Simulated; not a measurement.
# 1,5-naphthalene with amine ends, between Au (111) faces with adatoms

Aim: how well does this molecule conduct, and through which levels?

Program: an electronic-structure code. Level of theory: DFT PBE, plane waves, PAW; relaxation of a junction, electrodes held but for their tips, in the first sound run; inputs show where later runs differ. Results are calculated unless marked as measured.

## (1) Starting point

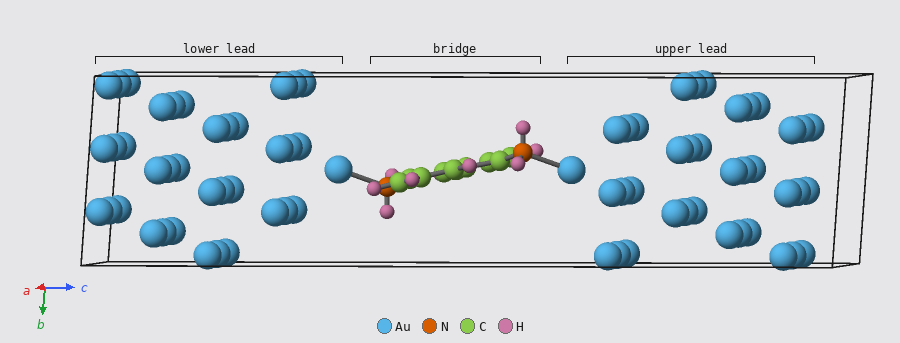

The starting structure, seen from the side, with the c axis across the page (gold blue, nitrogen orange, carbon green, hydrogen pink).

The cell holds 96 atoms: 74 Au, 2 N, 10 C and 10 H. Its edges and angles: a = 8.825 Å, b = 8.825 Å, c = 30.843 Å, α = 90.0°, β = 90.0°, γ = 60.0°. Electrodes: Au (111) 3x3 face with an adatom; the apex atoms were set 9.563 Å apart; the free molecule is Nc1cccc2c(N)cccc12. Regions: lower lead, 37 atoms (37 Au); bridge, 22 atoms (2 N, 10 C and 10 H); upper lead, 37 atoms (37 Au). The structure is stacked along c, and the current runs across the ab planes.

## (2) Relaxation of the scattering region

The bridge and the electrodes' tips relax, while 72 atoms stay at the lead's spacing, so that the ends still repeat as a lead.

input.yaml

```yaml
crystal:
  lattice:
    - [8.8246926292, 0.0, 0.0]
    - [4.4123463146, 7.6424079975, 0.0]
    - [0.0, 0.0, 30.8425590718]
  atoms:
    - { symbol: Au, position: [0.722222222, 0.722222222, 0.0] }
    - { symbol: Au, position: [0.722222222, 0.055555556, 0.0] }
    - { symbol: Au, position: [0.722222222, 0.388888889, 0.0] }
    - { symbol: Au, position: [0.055555556, 0.722222222, 0.0] }
    - { symbol: Au, position: [0.055555556, 0.055555556, 0.0] }
    - { symbol: Au, position: [0.055555556, 0.388888889, 0.0] }
    - { symbol: Au, position: [0.388888889, 0.722222222, 0.0] }
    - { symbol: Au, position: [0.388888889, 0.055555556, 0.0] }
    - { symbol: Au, position: [0.388888889, 0.388888889, 0.0] }
    - { symbol: Au, position: [0.833333333, 0.833333333, 0.077872174] }
    - { symbol: Au, position: [0.833333333, 0.166666667, 0.077872174] }
    - { symbol: Au, position: [0.833333333, 0.5, 0.077872174] }
    - { symbol: Au, position: [0.166666667, 0.833333333, 0.077872174] }
    - { symbol: Au, position: [0.166666667, 0.166666667, 0.077872174] }
    - { symbol: Au, position: [0.166666667, 0.5, 0.077872174] }
    - { symbol: Au, position: [0.5, 0.833333333, 0.077872174] }
    - { symbol: Au, position: [0.5, 0.166666667, 0.077872174] }
    - { symbol: Au, position: [0.5, 0.5, 0.077872174] }
    - { symbol: Au, position: [0.944444444, 0.944444444, 0.155744348] }
    - { symbol: Au, position: [0.944444444, 0.277777778, 0.155744348] }
    - { symbol: Au, position: [0.944444444, 0.611111111, 0.155744348] }
    - { symbol: Au, position: [0.277777778, 0.944444444, 0.155744348] }
    - { symbol: Au, position: [0.277777778, 0.277777778, 0.155744348] }
    - { symbol: Au, position: [0.277777778, 0.611111111, 0.155744348] }
    - { symbol: Au, position: [0.611111111, 0.944444444, 0.155744348] }
    - { symbol: Au, position: [0.611111111, 0.277777778, 0.155744348] }
    - { symbol: Au, position: [0.611111111, 0.611111111, 0.155744348] }
    - { symbol: Au, position: [0.055555556, 0.055555556, 0.233616521] }
    - { symbol: Au, position: [0.055555556, 0.388888889, 0.233616521] }
    - { symbol: Au, position: [0.055555556, 0.722222222, 0.233616521] }
[... 7 lines left out ...]
    - { symbol: "N", position: [0.349595195, 0.594515946, 0.367173942] }
    - { symbol: C, position: [0.472395251, 0.548156182, 0.401315191] }
    - { symbol: C, position: [0.619011554, 0.564805478, 0.392685025] }
    - { symbol: C, position: [0.740261135, 0.535005504, 0.424935588] }
    - { symbol: C, position: [0.712385432, 0.494616498, 0.466778063] }
    - { symbol: C, position: [0.561433482, 0.485794102, 0.4777907] }
    - { symbol: C, position: [0.438565908, 0.514205786, 0.444337071] }
    - { symbol: C, position: [0.287613694, 0.505383923, 0.455349721] }
    - { symbol: C, position: [0.259737571, 0.464995734, 0.497192204] }
    - { symbol: C, position: [0.380987391, 0.435195216, 0.529442746] }
    - { symbol: C, position: [0.527604043, 0.451843766, 0.52081257] }
    - { symbol: "N", position: [0.650404227, 0.4054837, 0.554953814] }
    - { symbol: H, position: [0.275564244, 0.536675625, 0.369959675] }
    - { symbol: H, position: [0.270491982, 0.726899976, 0.366328456] }
    - { symbol: H, position: [0.640092485, 0.597948682, 0.360133892] }
    - { symbol: H, position: [0.855923688, 0.544018724, 0.417609655] }
    - { symbol: H, position: [0.810840555, 0.472118573, 0.490978285] }
    - { symbol: H, position: [0.189158444, 0.527882102, 0.431149504] }
    - { symbol: H, position: [0.144074496, 0.455983564, 0.504518157] }
    - { symbol: H, position: [0.359906171, 0.402052521, 0.561993883] }
    - { symbol: H, position: [0.724435415, 0.463323787, 0.552168038] }
    - { symbol: H, position: [0.729507014, 0.273099527, 0.555799335] }
[... 29 lines left out ...]
    - { symbol: Au, position: [0.611111111, 0.944444444, 0.922127826] }
    - { symbol: Au, position: [0.611111111, 0.277777778, 0.922127826] }
    - { symbol: Au, position: [0.944444444, 0.611111111, 0.922127826] }
    - { symbol: Au, position: [0.944444444, 0.944444444, 0.922127826] }
    - { symbol: Au, position: [0.944444444, 0.277777778, 0.922127826] }
    - { symbol: Au, position: [0.277777778, 0.611111111, 0.922127826] }
    - { symbol: Au, position: [0.277777778, 0.944444444, 0.922127826] }
    - { symbol: Au, position: [0.277777778, 0.277777778, 0.922127826] }
kpoints:
  mp_grid: { grid: [2, 2, 1] }
scf:
  occupations: { method: fermi_dirac, width: 0.1 }
hamiltonian:
  xc: pbe
relax:
  constraints:
    - { sites: [0, 1, 2, 3, 4, 5, 6, 7, 8, 9, 10, 11, 12, 13, 14, 15, 16, 17, 18, 19, 20, 21, 22, 23, 24, 25, 26, 27, 28, 29, 30, 31, 32, 33, 34, 35, 60, 61, 62, 63, 64, 65, 66, 67, 68, 69, 70, 71, 72, 73, 74, 75, 76, 77, 78, 79, 80, 81, 82, 83, 84, 85, 86, 87, 88, 89, 90, 91, 92, 93, 94, 95] }
  f_tol: 0.05
  max_steps: 35
```

Started as:

```
$ dft run input.yaml --threads 16 --pin off --max-ram 61440MiB --backend cuda --events-out ev --progress --plain --runs-dir out --max-vram 78GiB
```

Numbers of over 12 decimals in the logs are rounded to 6 here.

The program printed:

```text
Warning: the atoms were moved onto the symmetric positions of the space group found under crystal.symmetry.tolerance 1.0e-5 (fractional; no operation is sought that the atoms, as they stand in a round, miss by more than twice it, and no atom is moved by as much as it), and the run uses the moved positions. Before a round's move an operation carried an atom to 1.73e-5 Å from where it should land, the largest such dist [...]
[...]
SCF 1 converged in 8 iterations: F = -976478.115609 eV  dr2 = 1.21e-5
[...]
relax step   2: F+E_penalty+E_count = -976478.42704873 eV  Δ(F+E_penalty+E_count) = -3.114e-1 eV  max|allowed force component| = 8.819e-1 eV/Å  Δτ_max = 0.1911 Å  (6 SCF iters, dr2 threshold 1.00e-4 eV, accepted)
[...]
SCF 4 converged in 7 iterations: F = -976478.576665 eV  dr2 = 2.93e-6
[...]
relax step   5: F+E_penalty+E_count = -976478.62755797 eV  Δ(F+E_penalty+E_count) = -5.089e-2 eV  max|allowed force component| = 1.842e-1 eV/Å  Δτ_max = 0.1813 Å  (7 SCF iters, dr2 threshold 4.09e-6 eV, accepted)
[...]
SCF 7 converged in 7 iterations: F = -976478.707732 eV  dr2 = 1.76e-6
[...]
relax step   8: F+E_penalty+E_count = -976478.74818586 eV  Δ(F+E_penalty+E_count) = -4.045e-2 eV  max|allowed force component| = 2.413e-1 eV/Å  Δτ_max = 0.1909 Å  (7 SCF iters, dr2 threshold 1.53e-5 eV, accepted)
[...]
relax step  11: F+E_penalty+E_count = -976478.81410767 eV  Δ(F+E_penalty+E_count) = -2.041e-2 eV  max|allowed force component| = 3.102e-1 eV/Å  Δτ_max = 0.1462 Å  (7 SCF iters, dr2 threshold 1.00e-4 eV, accepted)
[...]
SCF 13 converged in 7 iterations: F = -976478.845080 eV  dr2 = 1.06e-6
[...]
relax step  14: F+E_penalty+E_count = -976478.85013178 eV  Δ(F+E_penalty+E_count) = -5.051e-3 eV  max|allowed force component| = 7.598e-2 eV/Å  Δτ_max = 0.1249 Å  (6 SCF iters, dr2 threshold 8.22e-6 eV, accepted)
[...]
SCF converged after 7 iterations
[...]
- { symbol: N, position: [0.387225, 0.656546, 0.368541] }
    - { symbol: C, position: [0.474635, 0.623011, 0.409255] }
    - { symbol: C, position: [0.579869, 0.694712, 0.417702] }
    - { symbol: C, position: [0.666198, 0.665517, 0.457770] }
    - { symbol: C, position: [0.648319, 0.564477, 0.489290] }
    - { symbol: C, position: [0.544722, 0.485618, 0.481497] }
    - { symbol: C, position: [0.455278, 0.514382, 0.440631] }
    - { symbol: C, position: [0.351681, 0.435523, 0.432838] }
    - { symbol: C, position: [0.333802, 0.334483, 0.464358] }
    - { symbol: C, position: [0.420131, 0.305288, 0.504426] }
    - { symbol: C, position: [0.525365, 0.376989, 0.512873] }
    - { symbol: N, position: [0.612775, 0.343454, 0.553587] }
    - { symbol: H, position: [0.270470, 0.659299, 0.370475] }
    - { symbol: H, position: [0.364773, 0.772555, 0.355640] }
    - { symbol: H, position: [0.594841, 0.775316, 0.393136] }
    - { symbol: H, position: [0.746019, 0.725625, 0.464055] }
    - { symbol: H, position: [0.712162, 0.549515, 0.520516] }
    - { symbol: H, position: [0.287838, 0.450485, 0.401611] }
    - { symbol: H, position: [0.253981, 0.274375, 0.458072] }
    - { symbol: H, position: [0.405159, 0.224684, 0.528992] }
    - { symbol: H, position: [0.729530, 0.340701, 0.551653] }
    - { symbol: H, position: [0.635227, 0.227445, 0.566488] }
    - { symbol: Au, position: [0.493037, 0.503615, 0.618164] }
    - { symbol: Au, position: [0.277778, 0.277778, 0.688511] }
    - { symbol: Au, position: [0.277777778, 0.611111, 0.688511] }
    - { symbol: Au, position: [0.277778, 0.944444, 0.688511] }
    - { symbol: Au, position: [0.611111111, 0.277778, 0.688511] }
    - { symbol: Au, position: [0.611111111, 0.611111, 0.688511] }
    - { symbol: Au, position: [0.611111111, 0.944444, 0.688511] }
    - { symbol: Au, position: [0.944444, 0.277778, 0.688511] }
    - { symbol: Au, position: [0.944444, 0.611111, 0.688511] }
    - { symbol: Au, position: [0.944444, 0.944444, 0.688511] }
    - { symbol: Au, position: [0.388889, 0.388888889, 0.766383] }
    - { symbol: Au, position: [0.388889, 0.722222, 0.766383] }
    - { symbol: Au, position: [0.388888889, 0.055556, 0.766383] }
    - { symbol: Au, position: [0.722222, 0.388888889, 0.766383] }
    - { symbol: Au, position: [0.722222, 0.722222, 0.766383] }
    - { symbol: Au, position: [0.722222, 0.055556, 0.766383] }
    - { symbol: Au, position: [0.055556, 0.388888889, 0.766383] }
    - { symbol: Au, position: [0.055556, 0.722222, 0.766383] }
    - { symbol: Au, position: [0.055556, 0.055556, 0.766383] }
    - { symbol: Au, position: [0.5, 0.5, 0.844256] }
    - { symbol: Au, position: [0.500000, 0.833333, 0.844256] }
    - { symbol: Au, position: [0.500000, 0.166666667, 0.844256] }
    - { symbol: Au, position: [0.833333, 0.5, 0.844256] }
    - { symbol: Au, position: [0.833333, 0.833333, 0.844256] }
    - { symbol: Au, position: [0.833333, 0.166666667, 0.844256] }
    - { symbol: Au, position: [0.166666667, 0.5, 0.844256] }
    - { symbol: Au, position: [0.166666667, 0.833333, 0.844256] }
    - { symbol: Au, position: [0.166666667, 0.166666667, 0.844256] }
    - { symbol: Au, position: [0.611111111, 0.611111, 0.922128] }
    - { symbol: Au, position: [0.611111111, 0.944444, 0.922128] }
    - { symbol: Au, position: [0.611111111, 0.277778, 0.922128] }
    - { symbol: Au, position: [0.944444, 0.611111, 0.922128] }
    - { symbol: Au, position: [0.944444, 0.944444, 0.922128] }
    - { symbol: Au, position: [0.944444, 0.277778, 0.922128] }
    - { symbol: Au, position: [0.277777778, 0.611111, 0.922128] }
    - { symbol: Au, position: [0.277778, 0.944444, 0.922128] }
    - { symbol: Au, position: [0.277778, 0.277778, 0.922128] }
```

Run time: 37 s. Hardware: 1 × NVIDIA GB200 with 16 threads of Arm Neoverse V2, shared host; peak memory 1.9 GiB.

The steps of the relaxation:

```csv
step,energy less that of the first step (eV),largest force component (eV/Å)
1,0.0000,1.4365
2,-0.3114,0.8819
3,-0.4325,0.2831
4,-0.4611,0.1991
5,-0.5119,0.1842
6,-0.5481,0.1317
7,-0.5921,0.1731
8,-0.6326,0.2413
9,-0.6614,0.3298
10,-0.6781,0.3618
11,-0.6985,0.3102
12,-0.7155,0.1957
13,-0.7295,0.1437
14,-0.7345,0.0760
15,-0.7356,0.0347
```

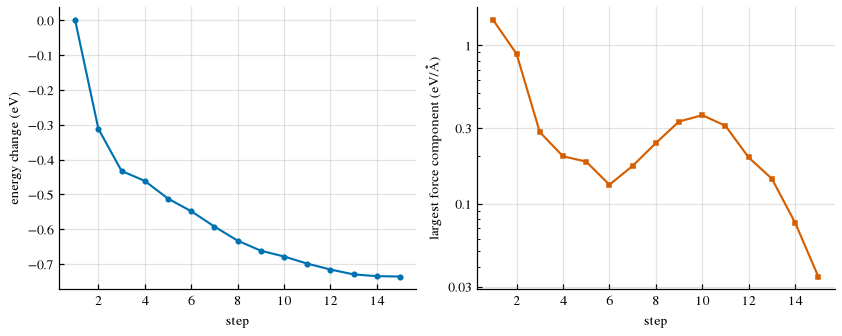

Energy and largest force along the relaxation.

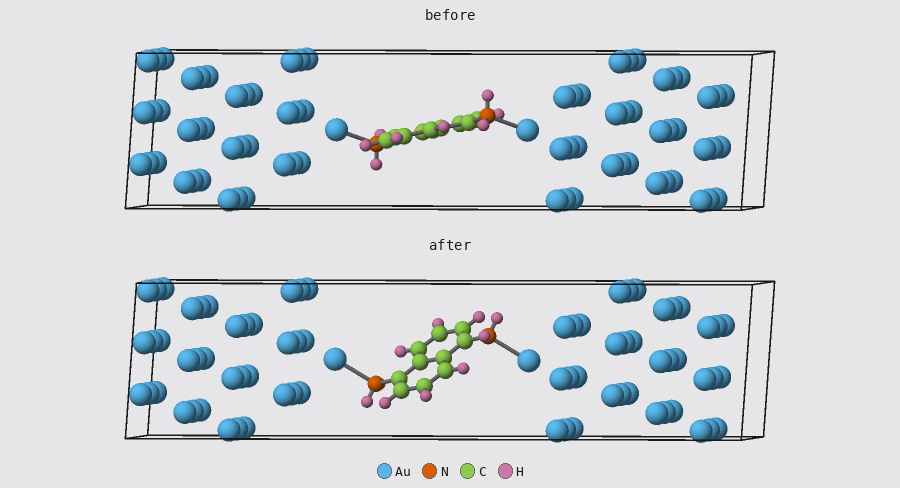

Before and after, at one scale.

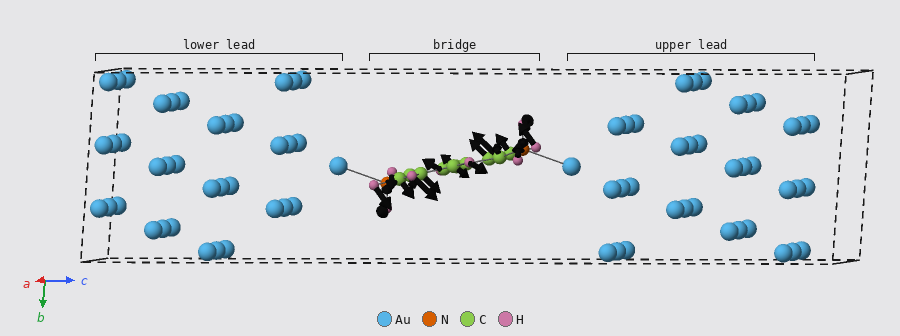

Displacements in the relaxation, scaled; the longest in the cell stands for 2.00 Å.

The atoms that moved most (Å):

```csv
atom,dx,dy,dz,length
H56,0.169,-1.388,-1.433,2.002
H53,-0.169,1.388,1.433,2.002
H57,-0.383,-1.356,-1.018,1.738
H52,0.383,1.356,1.018,1.738
C46,0.078,-0.997,-1.013,1.424
C41,-0.078,0.997,1.013,1.424
C47,-0.228,-0.993,-0.772,1.278
C40,0.228,0.993,0.772,1.278
```

This step gave:

```
energy at zero smearing : -976478.2488 eV
```

The largest force component on a free atom ends at 0.035 eV/Å, under the limit of 0.05. The apex atoms end 9.69 Å apart, and their nearest bridge atoms lie at 2.36 Å (Au–N) and 2.36 Å (Au–N).

[end of part 1 of 3]

[Logs are printed without paths, hosts, clocks, repeated set-up lines and the standing remarks that a program may print on its own settings, such as how far it seeks lower states.]

[Hosts, paths, dates, database ids (printed as entryN), source tags and the programs' standing remarks are cut or masked in the printed files.]
